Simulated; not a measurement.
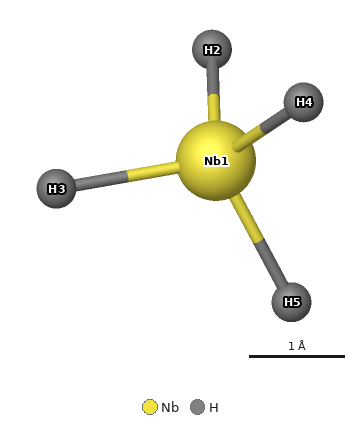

**Figure 1.** The structure as given in the input (ball-and-stick view, seen at an oblique angle; atoms are numbered from 1 in the order of the input). Sticks mark near contacts. Bond lengths as drawn: H–Nb 1.76 Å.

# Single-point calculation of NbH4

- system: NbH4, multiplicity 2
- method: UKS rPW86-PBE-d3bj/def2-TZVPPP

The geometry comes from this level: r2SCAN-D4/def2-TZVP.

**Input file**
```yaml
crystal:
  periodic: [false, false, false]
  atoms:
    - {symbol: Nb, position_ang: [-0.000005, -0.000003, -0.000001]}
    - {symbol: H, position_ang: [0.061588, -0.016819, 1.760126]}
    - {symbol: H, position_ang: [1.673714, 0.010420, -0.548331]}
    - {symbol: H, position_ang: [-0.871957, 1.411027, -0.592296]}
    - {symbol: H, position_ang: [-0.863339, -1.404635, -0.619498]}
basis:
  gaussian: {orbitals: def2-TZVPPP, point_charges: [{charge: 0.50, position_ang: [6.306, -0.748, -0.007]}]}
magnetization: {spin_polarized: true, initial_magnetization: 1}
hamiltonian: {xc: {name: rPW86-PBE}, dispersion: d3bj}
scf: {lower_state_search: off}
```

Command:
```bash
dft run in.yaml --threads 4 --pin off --events-out ev --progress --plain --max-ram 3916MiB
```

**What the program printed**
```
Error: [file] can't be read: No such file or directory (os error 2)
```

**Outcome**

| quantity | value |
| --- | --- |
| outcome | refused by the program |
| hardware | 4 threads of Intel Xeon, 31 GiB of memory available, shared host |

**Diagnosis**

A setting was made wrong on purpose: basis. The program refused the input: “[file] can't be read: No such file or directory (os error 2)”

Timing: the run behind this (5 atoms in its input) lasted 0.05 s of wall time on 4 threads of Intel Xeon Platinum 8488C. The machine was shared with other jobs. The program was a development build.
